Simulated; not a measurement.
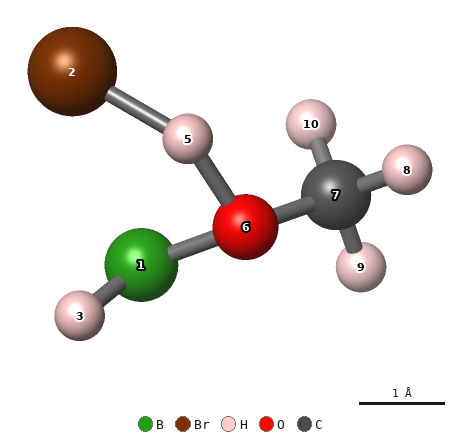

This is the input geometry for a saddle-point search of CH6BBrO. A ball-and-stick model, seen at a tilt.

The reaction that was planned forms B1–O6, Br2–H5 and breaks B1–Br2, H5–O6 (atoms numbered from 1 in input order).

Computed with RKS PBE0-D4/def2-TZVP.

The input:
```yaml
crystal:
  periodic: [false, false, false]
  atoms:
    - {symbol: B, position_ang: [-1.096034, 0.168772, -0.589326]}
    - {symbol: Br, position_ang: [0.615664, 0.157448, -2.411973]}
    - {symbol: H, position_ang: [-1.802022, 1.025111, -1.044782]}
    - {symbol: H, position_ang: [-1.429524, -0.979961, -0.440856]}
    - {symbol: H, position_ang: [0.646987, 0.726375, -0.876995]}
    - {symbol: O, position_ang: [-0.005356, 0.655155, 0.238573]}
    - {symbol: C, position_ang: [0.642351, -0.266101, 1.110294]}
    - {symbol: H, position_ang: [1.425941, 0.275936, 1.655155]}
    - {symbol: H, position_ang: [-0.087707, -0.669724, 1.824776]}
    - {symbol: H, position_ang: [1.089700, -1.093011, 0.535235]}
basis:
  gaussian: {orbitals: def2-TZVP}
hamiltonian: {xc: pbe0, dispersion: d4}
saddle:
  f_tol: 0.01
  max_steps: 50
  order_check: false
  mode_guess:
    - [-0.1171, 0.0722, 0.4150]
    - [0.3056, 0.1149, -0.0172]
    - [0.0385, -0.0082, -0.0096]
    - [-0.0258, -0.0128, 0.0071]
    - [0.1411, -0.0641, -0.7249]
    - [-0.2737, -0.0442, 0.2235]
    - [-0.0624, -0.0077, 0.0357]
    - [-0.0251, 0.0055, -0.0114]
    - [0.0408, -0.0823, 0.0864]
    - [-0.0220, 0.0266, -0.0045]
```

**Predict the outcome.**

The atom that moves furthest after the best rigid fit is Br2 (0.035 Å). By element the largest moves are Br 0.035 Å, H 0.032 Å, B 0.019 Å, O 0.017 Å, C 0.006 Å. Some distances before and after: B1–Br2 2.500 → 2.539 Å, H5–O6 1.294 → 1.273 Å, Br2–H5 1.637 → 1.652 Å, B1–H4 1.205 → 1.192 Å. The search converged after 10 steps with a largest force component of 0.00072 eV/Å and a curvature of −8.14 eV/Å² along the mode that it followed. The run took about 4 core-minutes on a shared host.

The structure at the end:

```xyz
10

B    -1.1057    0.1705   -0.5727
Br    0.6497    0.1507   -2.4076
H    -1.7926    1.0116   -1.0511
H    -1.4269   -0.9677   -0.4251
H     0.6253    0.7162   -0.8557
O    -0.0155    0.6681    0.2436
C     0.6436   -0.2681    1.1044
H     1.4258    0.2692    1.6375
H    -0.0801   -0.6706    1.8119
H     1.0765   -1.0800    0.5148
```
